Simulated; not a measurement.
**Sb3Au: one candidate of a structure search**

Aim: relax a trial structure of Sb3Au and see where it ends.

Program: an electronic-structure code. Level of theory: DFT PBE, scalar-relativistic, plane waves, PAW. These are calculated values, not measurements.

### Step 1. The system as given

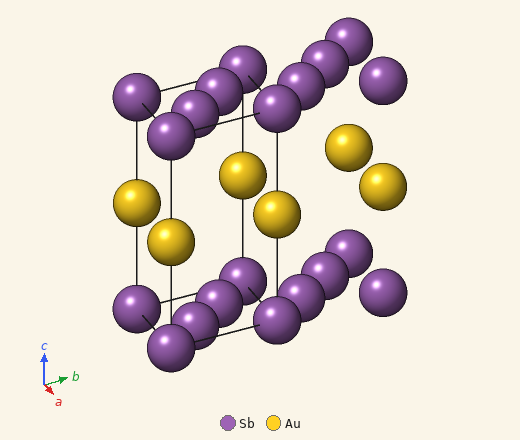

Start, viewed slightly off an axis; antimony purple, gold amber. 1×2×1 cells are drawn. Atoms on the faces are drawn again on the opposite ones.

As a file:

```cif
data_structure
_symmetry_space_group_name_H-M 'P6/mmm'
_symmetry_Int_Tables_number 191
_cell_length_a 4.6145
_cell_length_b 4.6145
_cell_length_c 6.9515
_cell_angle_alpha 90.000
_cell_angle_beta 90.000
_cell_angle_gamma 120.000
_cell_volume 128.19
loop_
_atom_site_label
_atom_site_type_symbol
_atom_site_symmetry_multiplicity
_atom_site_Wyckoff_symbol
_atom_site_fract_x
_atom_site_fract_y
_atom_site_fract_z
_atom_site_occupancy
Sb1 Sb 2 c 0.33333 0.66667 0.00000 1
Sb2 Sb 1 a 0.00000 0.00000 0.00000 1
Au1 Au 1 b 0.00000 0.00000 0.50000 1
```

The cell is invented: random cell by space group and Wyckoff sites (P6/mmm, No. 191). The dimensions are guesses.

### Step 2. Probe: one point on a coarse mesh

Contents of input.yaml:

```yaml
crystal:
  lattice:
    - [4.61451835, 0.0, 0.0]
    - [-2.30725917, 3.99629011, 0.0]
    - [0.0, 0.0, 6.9514943]
  atoms:
    - { symbol: Sb, position: [0.33333333, 0.66666667, 0.0] }
    - { symbol: Sb, position: [0.66666667, 0.33333333, 0.0] }
    - { symbol: Sb, position: [0.0, 0.0, 0.0] }
    - { symbol: Au, position: [0.0, 0.0, 0.5] }
basis:
  ecutwfc: 420
kpoints:
  mp_grid: { grid: [6, 6, 4] }
hamiltonian:
  xc: pbe
scf:
  occupations: { method: gaussian, width: 0.1 }
  lower_state_search: "off"
output:
  forces: true
  stress: true
  eigenvalues: true
```

Command:

```sh
$ dft run input.yaml --threads 1 --pin off --max-ram 2560MiB --backend cpu --events-out ev --progress --plain --runs-dir out
```

Standard output (excerpt; [...] marks lines left out):

```text
Warning: RAYON_NUM_THREADS=1 ignored (pool sized by the plan → 1); use --threads N
[...]
Pseudopotentials: kind: paw
Pseudopotential: Sb, paw, valence charge 15, recommended cutoff 420 eV (normal), Sb.paw
Pseudopotential: Au, paw, valence charge 19, recommended cutoff 420 eV (normal), Au.paw
Functional definition: PBE
[...]
Crystal: 4 atoms, lattice volume = 128.192 Å³
Basis set: ecut = 420 eV, 2537 PW (Γ), exchange–correlation on 64×64×96 points (8 copies of the dense FFT grid, shifted against one another)
Bands: 39, of which v1, the nominal top of the filled ones, is band 32 counted from 1 (31 counted from 0)
Symmetry: 24 space group operations
Space group: P6/mmm (ITA 191), of the structure as read, at distance tolerance 5.0e-5 Å
[...]
SCF converged after 6 iterations
Free energy (F): -32594.485386 eV
[...]
E sigma→0 (E₀):  -32594.481916 eV
Entropy (-TS):   -0.006940 eV (-1.735 meV/atom)
Fermi energy:    8.403935 eV
[...]
--- Forces (eV/Å), atoms counted from 1 ---
  atom   1  Sb    -0.00000000    -0.00000000     0.00000000
  atom   2  Sb     0.00000000     0.00000000     0.00000000
  atom   3  Sb     0.00000000     0.00000000     0.00000000
  atom   4  Au     0.00000000     0.00000000     0.00000000
[...]
--- Stress (GPa, compression-positive) ---
       43.824849       0.000000       0.000000
        0.000000      43.824849       0.000000
        0.000000       0.000000      -6.226858
  P = ⅓ Tr σ = 27.1409 GPa (271.409 kbar)
--- Band table (eV; the first three rows and the last of 21) ---
[...]
```

It took 1.9 s on 1 thread of AMD EPYC 9R45 (Zen 5), shared host; peak memory 0.47 GiB.

The probe gives pressure 27.1 GPa, largest force 0.00 eV/Å, gap on this mesh none (metal). A guess like this is first relaxed loosely on the coarse mesh.

(Continued in part 2 of 3.)
